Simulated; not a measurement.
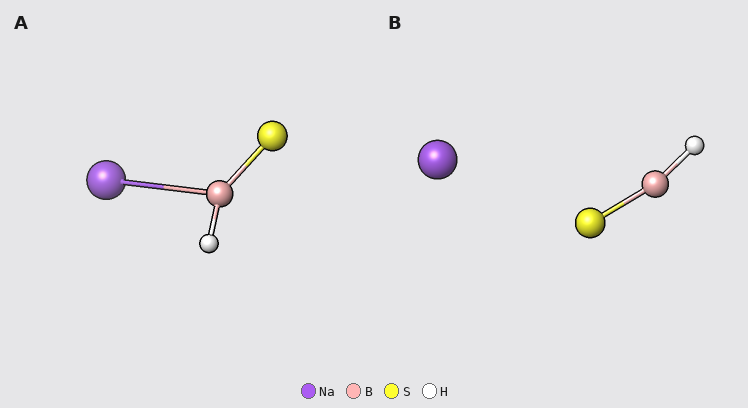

2 stationary structures of one formula. State: charge −1, singlet. Geometries: PBE0-D4/def2-TZVPD. Electronic energies: RHF-CCSD(T) (frozen core)/def2-TZVPPD, without zero-point energy. No frequency run is at hand to confirm each as a minimum.

Which structure is the most stable?

Answer. A is lowest (Cs); B lies 9.9 kcal/mol above it (Cs).

Give E(B) − E(A) in kcal/mol at these levels too: B3LYP-D4/def2-TZVPPD; r2SCAN-D4/def2-TZVPPD; PBE-D4/def2-TZVPPD; RHF-CCSD(T) (frozen core)/def2-TZVPPD; PBE0-D4/def2-TZVPPD; ωB97M-V/def2-TZVPPD; PBE0-D4/def2-TZVPD.

| level | E(B) − E(A) (kcal/mol) |
| --- | --- |
| B3LYP-D4/def2-TZVPPD | +9.3 |
| r2SCAN-D4/def2-TZVPPD | +9.5 |
| PBE-D4/def2-TZVPPD | +9.3 |
| RHF-CCSD(T) (frozen core)/def2-TZVPPD | +9.9 |
| PBE0-D4/def2-TZVPPD | +9.2 |
| ωB97M-V/def2-TZVPPD | +9.1 |
| PBE0-D4/def2-TZVPD | +9.2 |

Timing: 14 timed runs behind this (inputs of 4 atoms) needed 1.8 to 31 s of wall time each (median 5 s), on 2 threads of Arm Neoverse V2. The hosts were shared with other jobs. The program was a development build.
